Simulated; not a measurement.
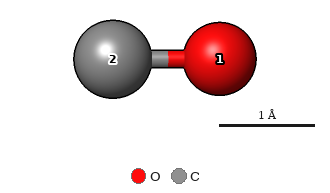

**Figure 1.** The structure as given in the input (ball-and-stick view, seen on its broad side; atoms are numbered from 1 in the order of the input). Bond lengths as drawn: C–O 1.13 Å.

## CO: single-point calculation

The run: single-point calculation of CO. Method and program: RPA (PBE)/def2-SVP, RKS.

The geometry was optimised with PBE0/def2-SVP.

## The input
```yaml
crystal:
  periodic: [false, false, false]
  atoms:
    - {symbol: O, position_ang: [-0.569955, -2.892280, -0.547737]}
    - {symbol: C, position_ang: [-0.310745, -1.832620, -0.260363]}
basis:
  gaussian:
    orbitals: def2-SVP
correlation:
  method: rpa
  frozen_orbitals: {C: 1, O: 1}
hamiltonian:
  xc: pbe
```

Run as:
```bash
dft run job.yaml --threads 1 --pin off --max-ram 3480MiB --events-out events.jsonl --progress --plain --runs-dir runs
```

## What the program printed
```
Functional definition: PBE
  name "PBE"
  parameter kappa = 0.804
  parameter beta = 0.06672455060314922
  exchange = pbe_x(kappa = kappa, mu = beta*pi^2/3)
  correlation = pbe_c(beta = beta)
274 factors; integrals over basis functions are off by at most 9.9e-4 eV
mean field evaluation 1: about -3076.1449 eV, gradient 2.8e1 eV
mean field evaluation 2: about -3076.1417 eV, gradient 2.8e1 eV
mean field evaluation 4: about -3077.0470 eV, gradient 1.6e1 eV
mean field evaluation 8: about -3077.5813 eV, gradient 1.7e-2 eV
mean field -3077.58130047 eV, -113.0990267329 hartree, gradient 5.3e-6 eV, S^2 0.000000; 0 other end points of the search recorded, 0 dependent functions left out
2 core orbitals not correlated: weight in the atoms' cores, before any rotation towards them, 1.000 or more for the frozen orbitals, at most 0.000 for the correlated occupied ones
reference -3064.86330505 eV, -112.6316490215 hartree; 5, 5 occupied and 21, 21 virtual orbitals, 274 factors
Total energy: -3076.60455123 eV, -113.0631318601 hartree
```

## Key numbers

```json
{"quantity": "outcome", "value": "converged"}
{"quantity": "total energy", "value": "−113.063132 hartree"}
{"quantity": "SCF energy", "value": "−113.099027 hartree"}
{"quantity": "correlation energy", "value": "−0.431483 hartree"}
{"quantity": "basis functions", "value": "28"}
{"quantity": "SCF solution under orbital rotations", "value": "stable"}
{"quantity": "hardware", "value": "1 thread of Arm Neoverse V2, 128 GiB of memory available, shared host"}
{"quantity": "peak memory", "value": "0.083 GiB"}
```

Timing: the run behind this (2 atoms in its input) took 0.3 s (wall time) on one thread of Arm Neoverse V2. The machine was shared with other jobs. The program was a development build.
